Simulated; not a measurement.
A series of calculations on C2HClFI

**1. Relaxation**

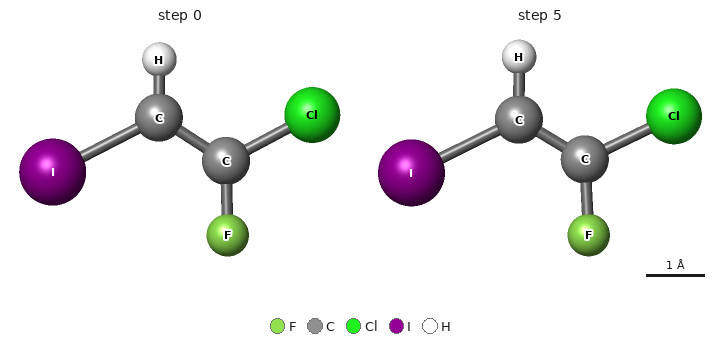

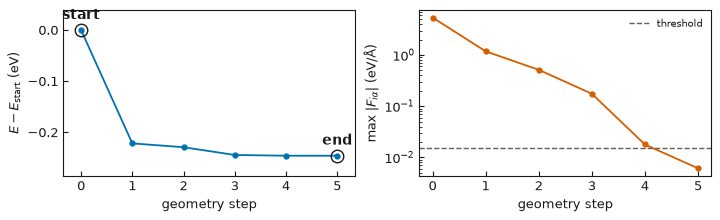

First and last geometry of a relaxation of C2HClFI, with the history of the run. Style: ball-and-stick. Shown face on.

The run was meant to prepare an end point of a later path (torsion) calculation, from a guessed geometry; whether the relaxed structure still is that end point isn't judged here.

The calculation used RKS r2SCAN-D4/def2-SVP. (no spin polarisation; force threshold 0.015 eV/Å; at most 40 steps)

Question: Read the history and describe the run.

Answer: It converged. Over 5 geometry steps the energy falls by 0.246 eV. Largest force component: 5.4 eV/Å at the start, 0.0061 eV/Å at the end. The largest move after the best rigid fit is that of the H atom, 0.045 Å. Largest moves by element: H 0.045 Å, Cl 0.039 Å, C 0.038 Å, I 0.027 Å, F 0.017 Å. Among the contacts that change: C–H 1.011 → 1.090 Å, C–C 1.389 → 1.337 Å, C–F 1.293 → 1.319 Å, C–Cl 1.700 → 1.723 Å. Among the angles between lasting bonds that change: Cl–C–C 119.0° → 123.0°, F–C–Cl 116.8° → 112.9°, C–C–I 119.9° → 122.4°. The run took 16 s on 2 threads of Intel(R) Xeon(R) Platinum 8488C (Sapphire Rapids), with other jobs on the host, peak memory 0.19 GiB.

```json
{"step": "0", "E − E(0), eV": "0.0000", "largest force component, eV/Å": "5.3912"}
{"step": "1", "E − E(0), eV": "-0.2216", "largest force component, eV/Å": "1.1790"}
{"step": "2", "E − E(0), eV": "-0.2290", "largest force component, eV/Å": "0.5137"}
{"step": "3", "E − E(0), eV": "-0.2442", "largest force component, eV/Å": "0.1748"}
{"step": "4", "E − E(0), eV": "-0.2457", "largest force component, eV/Å": "0.0178"}
{"step": "5", "E − E(0), eV": "-0.2457", "largest force component, eV/Å": "0.0061"}
```

**2. Relaxation**

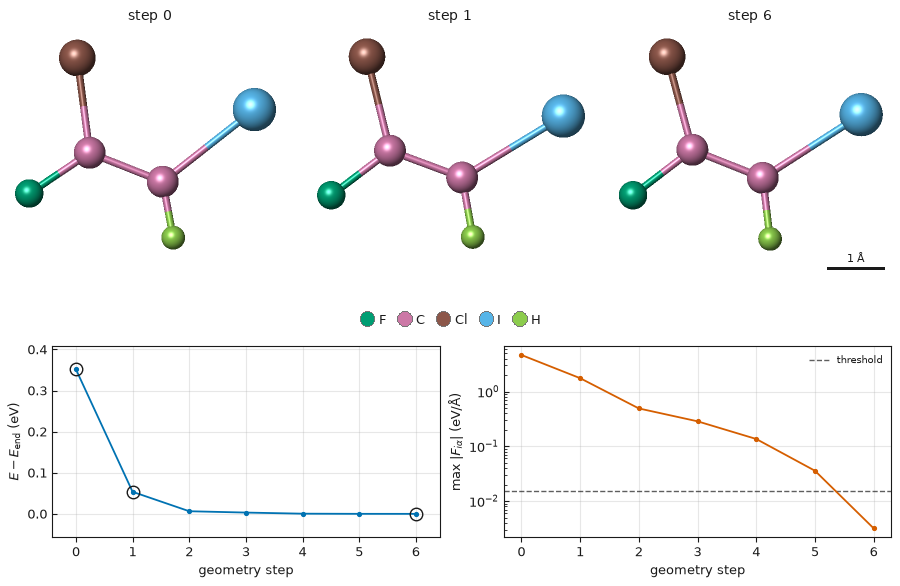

Frames of a relaxation of C2HClFI, marked on the history of the run. A ball-and-stick model, seen face on.

The run was meant to prepare an end point of a later path (torsion) calculation, from a guessed geometry; whether the relaxed structure still is that end point isn't judged here.

Theory: RKS r2SCAN-D4/def2-SVP.

Input file:
```yaml
crystal:
  periodic: [false, false, false]
  atoms:
    - { symbol: F, position_ang: [-1.6289, -0.0544, 0.5534] }
    - { symbol: C, position_ang: [-0.3465, -0.2204, 0.5629] }
    - { symbol: Cl, position_ang: [0.3211, -0.9597, 1.9411] }
    - { symbol: C, position_ang: [0.4965, 0.1559, -0.4744] }
    - { symbol: I, position_ang: [2.5398, -0.15302, -0.30829] }
    - { symbol: H, position_ang: [0.15414, 0.61365, -1.30769] }
basis:
  gaussian: { orbitals: def2-SVP }
hamiltonian:
  xc: r2scan
  dispersion: d4
relax:
  f_tol: 0.015
  max_steps: 40
```

Run as
```bash
dft run input.yaml --threads 2 --pin off --max-ram 3072MiB --backend cpu --events-out ev --progress --plain --runs-dir out
```

Question: Describe the path.

Answer: The energy falls by 0.351 eV in 6 geometry steps. Largest force component: 4.7 eV/Å at the start, 0.0032 eV/Å at the end. Cl3 moves most after the best rigid fit: 0.18 Å. By element the largest moves are Cl 0.18 Å, I 0.15 Å, F 0.07 Å, C 0.07 Å, H 0.06 Å. Near-neighbour distances that change, for instance: Cl3–I5 3.261 → 3.578 Å, C4–H6 1.011 → 1.092 Å, C2–C4 1.389 → 1.339 Å, F1–C2 1.293 → 1.327 Å. Bond angles that change, for instance: Cl3–C2–C4 119.0° → 126.8°, C2–C4–I5 119.9° → 125.3°, F1–C2–Cl3 116.8° → 112.6°. From step 0 to 1: I5 moves most (0.20 Å), energy −0.298 eV. From step 1 to 6: H6 moves most (0.06 Å), energy −0.054 eV.

```json
{"step": "0", "E − E(0), eV": "0.0000", "largest force component, eV/Å": "4.6706"}
{"step": "1", "E − E(0), eV": "-0.2978", "largest force component, eV/Å": "1.7602"}
{"step": "2", "E − E(0), eV": "-0.3450", "largest force component, eV/Å": "0.4926"}
{"step": "3", "E − E(0), eV": "-0.3483", "largest force component, eV/Å": "0.2866"}
{"step": "4", "E − E(0), eV": "-0.3510", "largest force component, eV/Å": "0.1363"}
{"step": "5", "E − E(0), eV": "-0.3514", "largest force component, eV/Å": "0.0358"}
{"step": "6", "E − E(0), eV": "-0.3514", "largest force component, eV/Å": "0.0032"}
```

**3. Path**

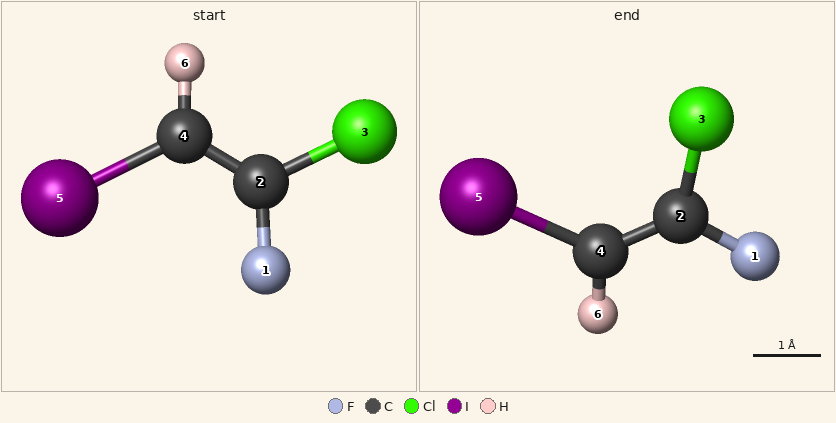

The two relaxed end points of a path for C₂HClFI. The picture is a ball-and-stick view, seen face on.

Level of theory: RKS r2SCAN-D4/def2-SVP.

Set-up: 5 movable images; climbing image; force threshold 0.05 eV/Å; iteration limit 60.

Start:
```xyz
6

F    -1.6279   -0.0607    0.5695
C    -0.3187   -0.2211    0.5418
Cl    0.2955   -0.9618    1.9707
C     0.4602    0.1475   -0.4801
I    -0.3050    1.0419   -2.2002
H     1.5381   -0.0098   -0.4479
```

End:
```xyz
6

F     0.5827   -0.8256    1.5798
C    -0.1423   -0.2775    0.6126
Cl   -1.8125   -0.2230    0.9904
C     0.4403    0.1625   -0.5095
I    -0.5492    1.0393   -2.1103
H     1.5231    0.0604   -0.6093
```

> What barrier does the band find between them, and by what path?

Forward barrier 64.7 kcal/mol, backward barrier 63.7 kcal/mol, with image 3 at the top; the reaction energy is +1.0 kcal/mol. The motion is a rotation about the C2–C4 bond by about 180°. No bond forms or breaks between the ends. Among the angles between lasting bonds that change up to the highest image: C2–C4–I5 122.4° → 98.6°, I5–C4–H6 116.7° → 106.0°. The band is converged.

Energies of the converged images:

| image | path (Å) | E (kcal/mol) |
| --- | --- | --- |
| 0 | 0.00 | 0.0 |
| 1 | 0.79 | 10.5 |
| 2 | 1.58 | 38.0 |
| 3 | 2.37 | 64.7 |
| 4 | 3.04 | 38.9 |
| 5 | 3.71 | 10.7 |
| 6 | 4.38 | 1.0 |

The geometry at the top of the path:

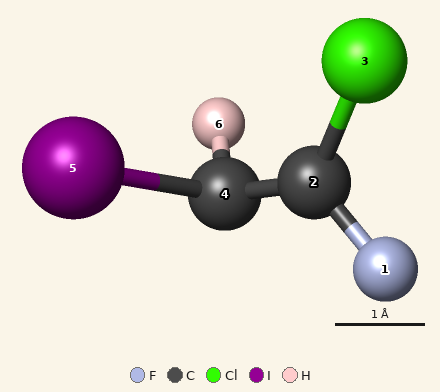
